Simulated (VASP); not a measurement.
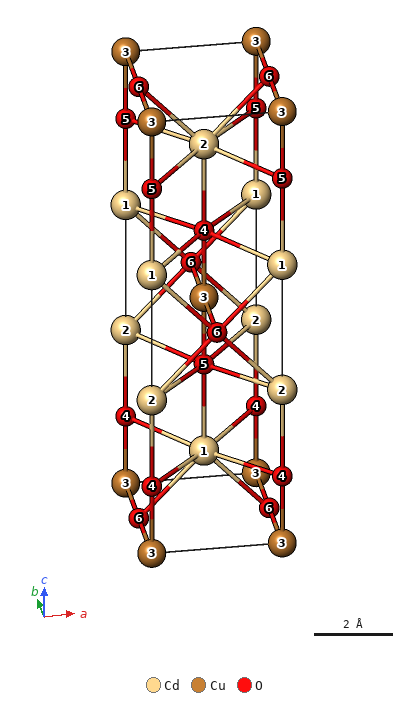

The input geometry (ball-and-stick view of the cell 2 times as large as that of the calculation, set on its symmetry axes, seen at an oblique angle; atoms are numbered from 1 in the order of the input). An atom can appear more than once, as a periodic image.

## Run report: Cd₂CuO₃, geometry relaxation (part 1 of 4)

The run: geometry relaxation of Cd₂CuO₃ (6 atoms in the cell). Method and program: Kohn-Sham DFT of a periodic cell, PBE, VASP PAW PBE potentials, recommended, no spin polarisation (VASP 6.6.1).

The structure was built on a prototype by a generator; it need not be a known phase.

## INCAR
```
PREC     = Normal         # precision mode
ENCUT    = 520            # plane-wave cutoff, eV
EDIFF    = 1E-4           # SCF threshold, eV
ISMEAR   = 0              # smearing method
SIGMA    = 0.15           # smearing width, eV
LREAL    = F              # projectors in reciprocal space
LASPH    = T              # aspherical terms in the spheres
NELM     = 60             # most SCF steps
ALGO     = Fast           # electronic algorithm
ISIF     = 3              # what is computed and relaxed
LWAVE    = F              # write WAVECAR
LCHARG   = F              # write CHGCAR
GGA      = PE             # functional
IBRION   = 2              # ionic algorithm
NSW      = 24             # ionic steps
EDIFFG   = -0.08          # ionic threshold
```

## KPOINTS
```
Automatic mesh
0
Gamma
  5 5 5
```

## POSCAR
```
Cd2CuO3
1.0
   -1.7000000000      1.9750000000      6.2500000000
    1.7000000000     -1.9750000000      6.2500000000
    1.7000000000      1.9750000000     -6.2500000000
Cd Cu O
2 1 3
Direct
    0.6450000000      0.6450000000      0.0000000000
    0.3550000000      0.3550000000      0.0000000000
    0.0000000000      0.0000000000      0.0000000000
    0.1550000000      0.1550000000      0.0000000000
    0.8450000000      0.8450000000      0.0000000000
    0.5000000000      0.0000000000      0.5000000000
```

Command:
```bash
cat potpaw_PBE.64/Cd/POTCAR potpaw_PBE.64/Cu/POTCAR potpaw_PBE.64/O/POTCAR > POTCAR
mpirun -np 1 vasp_std > vasp.out
```

## OSZICAR
```
N       E                     dE             d eps       ncg     rms          rms(c)
DAV:   1     0.553656451658E+03    0.55366E+03   -0.27384E+04  1690   0.202E+03
DAV:   2     0.331349970834E+02   -0.52052E+03   -0.50116E+03  1814   0.497E+02
DAV:   3    -0.300185046071E+02   -0.63154E+02   -0.61118E+02  2212   0.168E+02
DAV:   4    -0.327260762492E+02   -0.27076E+01   -0.26974E+01  1872   0.339E+01
DAV:   5    -0.328123946856E+02   -0.86318E-01   -0.86282E-01  2175   0.591E+00    0.224E+01
RMM:   6    -0.334094487970E+02   -0.59705E+00   -0.92915E+01  2054   0.874E+01    0.196E+01
RMM:   7    -0.244461718345E+02    0.89633E+01   -0.24426E+01  1841   0.522E+01    0.789E+00
RMM:   8    -0.243643099735E+02    0.81862E-01   -0.32338E+00  1958   0.142E+01    0.446E+00
RMM:   9    -0.243845849704E+02   -0.20275E-01   -0.12527E+00  1956   0.652E+00    0.131E+00
RMM:  10    -0.243990082463E+02   -0.14423E-01   -0.28978E-01  1971   0.433E+00    0.829E-01
RMM:  11    -0.243895637562E+02    0.94445E-02   -0.67751E-02  1993   0.192E+00    0.213E-01
RMM:  12    -0.243919821606E+02   -0.24184E-02   -0.30825E-02  1951   0.870E-01    0.274E-01
RMM:  13    -0.243908029458E+02    0.11792E-02   -0.40962E-03  1622   0.386E-01    0.999E-02
RMM:  14    -0.243908637793E+02   -0.60833E-04   -0.20412E-03  1583   0.310E-01    0.671E-02
RMM:  15    -0.243907942200E+02    0.69559E-04   -0.39046E-04  1178   0.157E-01
   1 F= -.24390794E+02 E0= -.24380525E+02  d E =-.243908E+02
       N       E                     dE             d eps       ncg     rms          rms(c)
DAV:   1    -0.320600244773E+02   -0.76692E+01   -0.15990E+02  1863   0.174E+02    0.216E+01
RMM:   2    -0.285051970620E+02    0.35548E+01   -0.53112E+01  1807   0.915E+01    0.131E+01
RMM:   3    -0.246365100017E+02    0.38687E+01   -0.23713E+01  1804   0.510E+01    0.522E+00
RMM:   4    -0.246988638670E+02   -0.62354E-01   -0.26695E+00  2042   0.105E+01    0.376E+00
RMM:   5    -0.246344725440E+02    0.64391E-01   -0.26189E-01  1859   0.461E+00    0.171E+00
RMM:   6    -0.246287030458E+02    0.57695E-02   -0.12484E-01  2107   0.229E+00    0.598E-01
RMM:   7    -0.246228608368E+02    0.58422E-02   -0.27361E-02  1974   0.105E+00    0.194E-01
RMM:   8    -0.246231312386E+02   -0.27040E-03   -0.10061E-02  1999   0.648E-01    0.120E-01
RMM:   9    -0.246229227159E+02    0.20852E-03   -0.19100E-03  1560   0.350E-01    0.689E-02
RMM:  10    -0.246229361752E+02   -0.13459E-04   -0.30351E-04  1087   0.178E-01
   2 F= -.24622936E+02 E0= -.24612850E+02  d E =-.232142E+00
       N       E                     dE             d eps       ncg     rms          rms(c)
DAV:   1    -0.247192131830E+02   -0.96290E-01   -0.21661E+00  1954   0.210E+01    0.239E+00
RMM:   2    -0.246466170635E+02    0.72596E-01   -0.37830E-01  1716   0.743E+00    0.107E+00
RMM:   3    -0.246352216661E+02    0.11395E-01   -0.15320E-01  1897   0.448E+00    0.879E-01
RMM:   4    -0.246298277897E+02    0.53939E-02   -0.42724E-02  1853   0.194E+00    0.556E-01
RMM:   5    -0.246300025975E+02   -0.17481E-03   -0.92075E-03  1875   0.995E-01    0.258E-01
RMM:   6    -0.246291311919E+02    0.87141E-03   -0.41193E-03  1691   0.529E-01    0.840E-02
RMM:   7    -0.246291884048E+02   -0.57213E-04   -0.26974E-03  1582   0.288E-01    0.432E-02
RMM:   8    -0.246291625214E+02    0.25883E-04   -0.20437E-04  1056   0.144E-01
   3 F= -.24629163E+02 E0= -.24619079E+02  d E =-.238368E+00
       N       E                     dE             d eps       ncg     rms          rms(c)
DAV:   1    -0.248035854837E+02   -0.17440E+00   -0.49227E+01  1681   0.494E+01    0.309E+00
RMM:   2    -0.247273976026E+02    0.76188E-01   -0.12308E+00  1958   0.110E+01    0.154E+00
RMM:   3    -0.247305549440E+02   -0.31573E-02   -0.43573E-01  2025   0.635E+00    0.139E+00
RMM:   4    -0.247092156664E+02    0.21339E-01   -0.85808E-02  1918   0.266E+00    0.641E-01
RMM:   5    -0.247072364117E+02    0.19793E-02   -0.45705E-02  2085   0.140E+00    0.305E-01
RMM:   6    -0.247069439181E+02    0.29249E-03   -0.59724E-03  1802   0.469E-01    0.119E-01
RMM:   7    -0.247070314079E+02   -0.87490E-04   -0.16909E-03  1499   0.259E-01    0.637E-02
RMM:   8    -0.247069878163E+02    0.43592E-04   -0.27896E-04  1123   0.146E-01
   4 F= -.24706988E+02 E0= -.24696339E+02  d E =-.778253E-01
       N       E                     dE             d eps       ncg     rms          rms(c)
DAV:   1    -0.247326679916E+02   -0.25637E-01   -0.88801E+00  1702   0.213E+01    0.134E+00
RMM:   2    -0.247180947192E+02    0.14573E-01   -0.21880E-01  1976   0.469E+00    0.679E-01
RMM:   3    -0.247171150475E+02    0.97967E-03   -0.70846E-02  1990   0.269E+00    0.599E-01
RMM:   4    -0.247136705059E+02    0.34445E-02   -0.18539E-02  1813   0.120E+00    0.283E-01
RMM:   5    -0.247133099579E+02    0.36055E-03   -0.77140E-03  1954   0.629E-01    0.133E-01
RMM:   6    -0.247132794362E+02    0.30522E-04   -0.13311E-03  1367   0.255E-01    0.579E-02
RMM:   7    -0.247132949016E+02   -0.15465E-04   -0.44611E-04  1232   0.136E-01
   5 F= -.24713295E+02 E0= -.24702694E+02  d E =-.841324E-01
       N       E                     dE             d eps       ncg     rms          rms(c)
DAV:   1    -0.247135937014E+02   -0.31427E-03   -0.10332E-01  1954   0.237E+00    0.149E-01
RMM:   2    -0.247134177703E+02    0.17593E-03   -0.25342E-03  1800   0.538E-01    0.782E-02
RMM:   3    -0.247133965262E+02    0.21244E-04   -0.85682E-04  1345   0.342E-01
   6 F= -.24713397E+02 E0= -.24702820E+02  d E =-.842340E-01
       N       E                     dE             d eps       ncg     rms          rms(c)
DAV:   1    -0.252334521509E+02   -0.52003E+00   -0.18270E+01  1814   0.546E+01    0.618E+00
RMM:   2    -0.247891842651E+02    0.44427E+00   -0.23487E+00  1729   0.185E+01    0.262E+00
RMM:   3    -0.247510254866E+02    0.38159E-01   -0.10012E+00  1864   0.115E+01    0.247E+00
RMM:   4    -0.247101187128E+02    0.40907E-01   -0.30440E-01  1995   0.534E+00    0.164E+00
RMM:   5    -0.247169330507E+02   -0.68143E-02   -0.87164E-02  1835   0.312E+00    0.864E-01
RMM:   6    -0.247059075392E+02    0.11026E-01   -0.23914E-02  1782   0.155E+00    0.534E-01
RMM:   7    -0.247050954358E+02    0.81210E-03   -0.39638E-02  1943   0.127E+00    0.167E-01
RMM:   8    -0.247048536574E+02    0.24178E-03   -0.20755E-03  1694   0.340E-01    0.105E-01
RMM:   9    -0.247047255441E+02    0.12811E-03   -0.44098E-04  1189   0.153E-01    0.713E-02
RMM:  10    -0.247048449630E+02   -0.11942E-03   -0.17096E-03  1558   0.251E-01    0.915E-02
RMM:  11    -0.247047045900E+02    0.14037E-03   -0.23042E-04  1091   0.171E-01    0.461E-02
RMM:  12    -0.247046854924E+02    0.19098E-04   -0.32033E-04  1158   0.103E-01
   7 F= -.24704685E+02 E0= -.24693925E+02  d E =0.871103E-02
       N       E                     dE             d eps       ncg     rms          rms(c)
DAV:   1    -0.249421232313E+02   -0.23742E+00   -0.72314E+00  1885   0.339E+01    0.378E+00
RMM:   2    -0.247686108306E+02    0.17351E+00   -0.11404E+00  1725   0.127E+01    0.185E+00
RMM:   3    -0.247352667291E+02    0.33344E-01   -0.48955E-01  2003   0.780E+00    0.146E+00
RMM:   4    -0.247203738363E+02    0.14893E-01   -0.97318E-02  1953   0.286E+00    0.834E-01
RMM:   5    -0.247201420381E+02    0.23180E-03   -0.22117E-02  1850   0.153E+00    0.404E-01
RMM:   6    -0.247182445725E+02    0.18975E-02   -0.10081E-02  1770   0.872E-01    0.986E-02
RMM:   7    -0.247184439246E+02   -0.19935E-03   -0.49890E-03  1790   0.395E-01    0.627E-02
RMM:   8    -0.247184094735E+02    0.34451E-04   -0.40034E-04  1160   0.180E-01
   8 F= -.24718409E+02 E0= -.24707744E+02  d E =-.501295E-02
       N       E                     dE             d eps       ncg     rms          rms(c)
DAV:   1    -0.247261314261E+02   -0.76875E-02   -0.26044E-01  1891   0.654E+00    0.746E-01
RMM:   2    -0.247197451857E+02    0.63862E-02   -0.39949E-02  1713   0.241E+00    0.360E-01
RMM:   3    -0.247186391050E+02    0.11061E-02   -0.17063E-02  1909   0.151E+00    0.289E-01
RMM:   4    -0.247180327023E+02    0.60640E-03   -0.43370E-03  1671   0.632E-01    0.172E-01
RMM:   5    -0.247180165332E+02    0.16169E-04   -0.78157E-04  1426   0.311E-01
   9 F= -.24718017E+02 E0= -.24707355E+02  d E =-.462001E-02
       N       E                     dE             d eps       ncg     rms          rms(c)
DAV:   1    -0.247503988250E+02   -0.32366E-01   -0.11915E+00  1836   0.137E+01    0.159E+00
RMM:   2    -0.247208367095E+02    0.29562E-01   -0.17489E-01  1737   0.503E+00    0.742E-01
RMM:   3    -0.247167586233E+02    0.40781E-02   -0.75516E-02  1923   0.315E+00    0.629E-01
RMM:   4    -0.247139218757E+02    0.28367E-02   -0.20244E-02  1866   0.134E+00    0.380E-01
RMM:   5    -0.247140291712E+02   -0.10730E-03   -0.45014E-03  1811   0.709E-01    0.181E-01
RMM:   6    -0.247135575051E+02    0.47167E-03   -0.19987E-03  1493   0.397E-01    0.656E-02
RMM:   7    -0.247135855646E+02   -0.28059E-04   -0.12352E-03  1426   0.211E-01    0.299E-02
RMM:   8    -0.247135800021E+02    0.55625E-05   -0.10809E-04   954   0.123E-01
  10 F= -.24713580E+02 E0= -.24702855E+02  d E =-.183476E-03
       N       E                     dE             d eps       ncg     rms          rms(c)
DAV:   1    -0.247305628477E+02   -0.16977E-01   -0.44744E-01  1863   0.848E+00    0.957E-01
RMM:   2    -0.247199670720E+02    0.10596E-01   -0.68543E-02  1722   0.315E+00    0.472E-01
RMM:   3    -0.247179003696E+02    0.20667E-02   -0.29563E-02  1951   0.196E+00    0.373E-01
RMM:   4    -0.247169103082E+02    0.99006E-03   -0.66607E-03  1730   0.774E-01    0.219E-01
RMM:   5    -0.247169167516E+02   -0.64434E-05   -0.13288E-03  1547   0.395E-01    0.991E-02
RMM:   6    -0.247167998970E+02    0.11685E-03   -0.63175E-04  1270   0.224E-01    0.284E-02
RMM:   7    -0.247168087452E+02   -0.88482E-05   -0.32995E-04  1130   0.111E-01
  11 F= -.24716809E+02 E0= -.24706103E+02  d E =-.341222E-02
       N       E                     dE             d eps       ncg     rms          rms(c)
DAV:   1    -0.247182421201E+02   -0.14422E-02   -0.30932E-02  1842   0.223E+00    0.244E-01
RMM:   2    -0.247175816126E+02    0.66051E-03   -0.45243E-03  1674   0.814E-01    0.123E-01
RMM:   3    -0.247174223314E+02    0.15928E-03   -0.17883E-03  1565   0.509E-01    0.938E-02
RMM:   4    -0.247173645328E+02    0.57799E-04   -0.46290E-04  1260   0.236E-01
  12 F= -.24717365E+02 E0= -.24706664E+02  d E =-.396801E-02
       N       E                     dE             d eps       ncg     rms          rms(c)
DAV:   1    -0.247182585739E+02   -0.83624E-03   -0.16065E-02  1800   0.163E+00    0.192E-01
RMM:   2    -0.247178218378E+02    0.43674E-03   -0.29253E-03  1674   0.646E-01    0.997E-02
RMM:   3    -0.247177195123E+02    0.10233E-03   -0.11645E-03  1422   0.402E-01    0.740E-02
RMM:   4    -0.247176864206E+02    0.33092E-04   -0.31752E-04  1108   0.187E-01
  13 F= -.24717686E+02 E0= -.24706991E+02  d E =-.428989E-02
       N       E                     dE             d eps       ncg     rms          rms(c)
DAV:   1    -0.247179946295E+02   -0.27512E-03   -0.42536E-03  1786   0.871E-01    0.103E-01
RMM:   2    -0.247178678979E+02    0.12673E-03   -0.89498E-04  1394   0.356E-01    0.571E-02
RMM:   3    -0.247178322236E+02    0.35674E-04   -0.34608E-04  1108   0.220E-01
  14 F= -.24717832E+02 E0= -.24707125E+02  d E =-.443570E-02
       N       E                     dE             d eps       ncg     rms          rms(c)
DAV:   1    -0.248923282194E+02   -0.17446E+00   -0.47140E+00  1903   0.296E+01    0.333E+00
RMM:   2    -0.247563320034E+02    0.13600E+00   -0.85059E-01  1725   0.111E+01    0.162E+00
RMM:   3    -0.247279195953E+02    0.28412E-01   -0.36196E-01  1970   0.679E+00    0.127E+00
RMM:   4    -0.247162396130E+02    0.11680E-01   -0.78763E-02  1878   0.262E+00    0.743E-01
RMM:   5    -0.247158520469E+02    0.38757E-03   -0.16397E-02  1896   0.133E+00    0.359E-01
RMM:   6    -0.247145484704E+02    0.13036E-02   -0.95203E-03  1769   0.836E-01    0.621E-02
RMM:   7    -0.247147552594E+02   -0.20679E-03   -0.27416E-03  1559   0.301E-01    0.429E-02
RMM:   8    -0.247147401059E+02    0.15154E-04   -0.21784E-04  1043   0.148E-01
  15 F= -.24714740E+02 E0= -.24704192E+02  d E =0.309212E-02
       N       E                     dE             d eps       ncg     rms          rms(c)
DAV:   1    -0.247820820607E+02   -0.67327E-01   -0.16992E+00  1917   0.180E+01    0.203E+00
RMM:   2    -0.247328291559E+02    0.49253E-01   -0.28063E-01  1726   0.640E+00    0.945E-01
RMM:   3    -0.247249217719E+02    0.79074E-02   -0.11434E-01  1916   0.387E+00    0.793E-01
RMM:   4    -0.247201101035E+02    0.48117E-02   -0.32019E-02  1836   0.170E+00    0.471E-01
RMM:   5    -0.247201247470E+02   -0.14643E-04   -0.63924E-03  1854   0.838E-01    0.221E-01
RMM:   6    -0.247195163743E+02    0.60837E-03   -0.30829E-03  1565   0.473E-01    0.682E-02
RMM:   7    -0.247195630568E+02   -0.46682E-04   -0.17969E-03  1443   0.242E-01    0.354E-02
RMM:   8    -0.247195521651E+02    0.10892E-04   -0.16053E-04  1013   0.147E-01
  16 F= -.24719552E+02 E0= -.24708914E+02  d E =-.171994E-02
       N       E                     dE             d eps       ncg     rms          rms(c)
DAV:   1    -0.247200968209E+02   -0.53376E-03   -0.15961E-02  1967   0.174E+00    0.202E-01
RMM:   2    -0.247196197755E+02    0.47705E-03   -0.29251E-03  1674   0.654E-01    0.990E-02
RMM:   3    -0.247195183780E+02    0.10140E-03   -0.12041E-03  1410   0.412E-01    0.765E-02
RMM:   4    -0.247194749940E+02    0.43384E-04   -0.32619E-04  1127   0.198E-01
  17 F= -.24719475E+02 E0= -.24708844E+02  d E =-.164277E-02
```

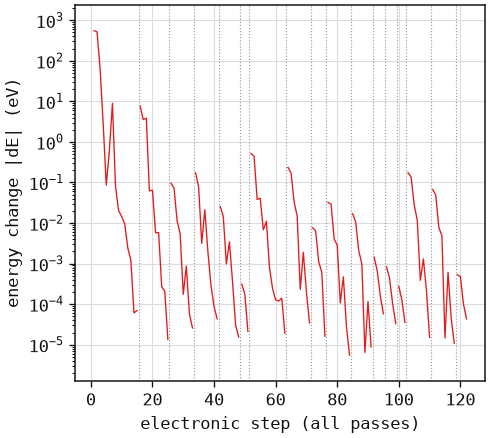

Convergence of the self-consistent field: energy change |dE| against the electronic step. Each stretch between dotted lines is the SCF of one geometry step of a relaxation. The 17 ionic steps take 3 to 15 electronic steps each. The density is held fixed in the first few steps, and dE rises again when its update begins.

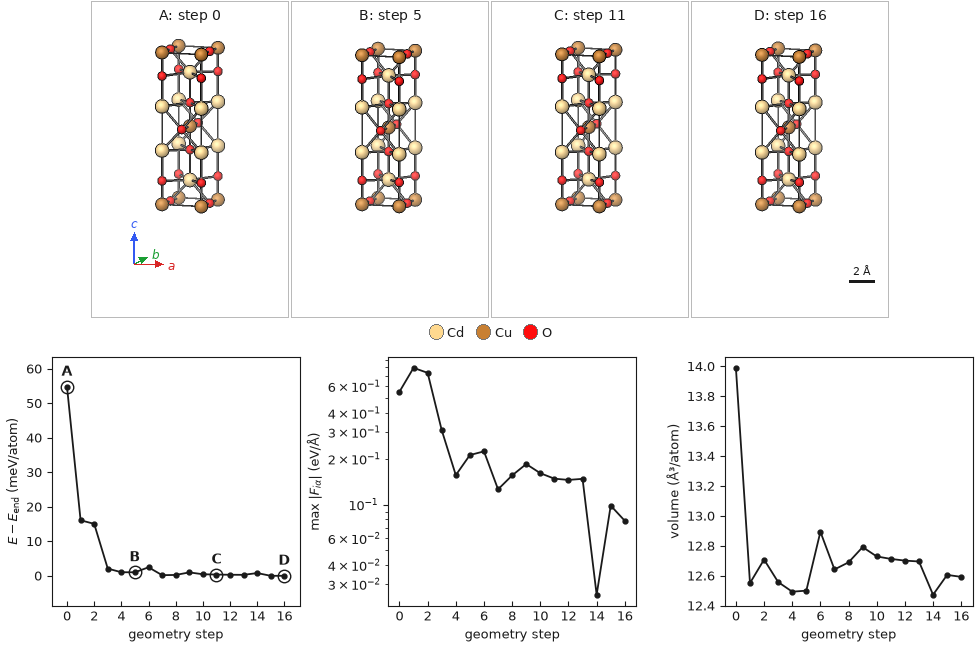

Frames of the relaxation (ball-and-stick view of the cell 2 times as large as that of the calculation, set on its symmetry axes, seen slightly off an axis) above the curves, on which the letters mark them (steps are counted from 0).

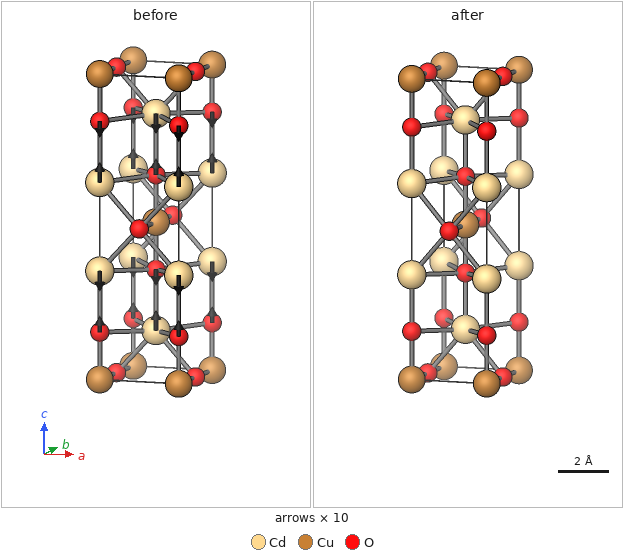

Before (left) and after (right) the relaxation, at one scale (ball-and-stick view of the cell 2 times as large as that of the calculation, set on its symmetry axes, seen slightly off an axis). The black arrows give the displacements (without the part carried along by the change of the cell), magnified 10 times. The energy falls by 54.8 meV per atom in 16 geometry steps. Largest force component: 0.55 eV/Å at the start, 0.078 eV/Å at the end. The largest moves relative to the cell, 0.084 Å, are those of Cd1 and Cd2. By element the largest moves are Cd 0.084 Å, O 0.068 Å. Cu stays in place. The drawn cell changes as follows: a 3.400 → 3.228 Å (−5.1 %), b 3.950 → 3.806 Å (−3.7 %), c 12.500 → 12.301 Å (−1.6 %); the volume changes by −10.0 %. Among the contacts that change: Cd1–O5 2.500 → 2.309 Å, Cd1–O4 2.609 → 2.497 Å, Cu3–O6 1.975 → 1.903 Å, Cu3–O4 1.938 → 1.974 Å. Among the angles that change: Cd1–O6–Cd1 86.3° → 81.7°, Cd1–O6–Cd2 93.7° → 98.3°. The space group stays Immm (No. 71). (Atoms are counted from 1 in the order of the input.)

## Parts of OUTCAR
```
PREC = Normal
   ENCUT = 520
   EDIFF = 1E-4
   ISMEAR = 0
   LREAL = F
   LASPH = T
   NELM = 60
   ISIF = 3
   GGA = PE
   IBRION = 2
   NSW = 24
   EDIFFG = -0.08

 ion  position               nearest neighbor table
   1  0.645  0.645  0.000-   6 2.48   6 2.48   5 2.50   4 2.61   4 2.61   4 2.61   4 2.61   3 3.17
                             3 3.17   3 3.17   3 3.17   2 3.63   2 3.70   2 3.70   2 3.70   2 3.70
   2  0.355  0.355  0.000-   6 2.48   6 2.48   4 2.50   5 2.61   5 2.61   5 2.61   5 2.61   3 3.17
                             3 3.17   3 3.17   3 3.17   1 3.63   1 3.70   1 3.70   1 3.70   1 3.70
   3  0.000  0.000  0.000-   4 1.94   5 1.94   6 1.98   6 1.98   1 3.17   1 3.17   1 3.17   1 3.17
                             2 3.17   2 3.17   2 3.17   2 3.17
   4  0.155  0.155  0.000-   3 1.94   2 2.50   1 2.61   1 2.61   1 2.61   1 2.61
   5  0.845  0.845  0.000-   3 1.94   1 2.50   2 2.61   2 2.61   2 2.61   2 2.61
   6  0.500  0.000  0.500-   3 1.98   3 1.98   1 2.48   2 2.48   2 2.48   1 2.48

  LATTYP: Found a body centered orthorhombic cell.
 ALAT       =     3.4000000000
 B/A-ratio  =     1.1617647059
 C/A-ratio  =     3.6764705882

  Lattice vectors:

 A1 = (  -1.7000000000,   1.9750000000,   6.2500000000)
 A2 = (   1.7000000000,  -1.9750000000,   6.2500000000)
 A3 = (   1.7000000000,   1.9750000000,  -6.2500000000)

Analysis of symmetry for initial positions (statically):
=====================================================================
 Subroutine PRICEL returns:
 Original cell was already a primitive cell.

 Routine SETGRP: Setting up the symmetry group for a
 body centered orthorhombic supercell.

 Subroutine GETGRP returns: Found  8 space group operations
 (whereof  8 operations were pure point group operations)
 out of a pool of  8 trial point group operations.

The static configuration has the point symmetry D_2h.
```

Time and hardware: the PBE cell relaxation behind this (6 atoms in its input) took 8.5 min of wall time on one MPI rank of Intel Xeon Platinum 8488C (Sapphire Rapids). The host was shared with other jobs, which can slow a run.
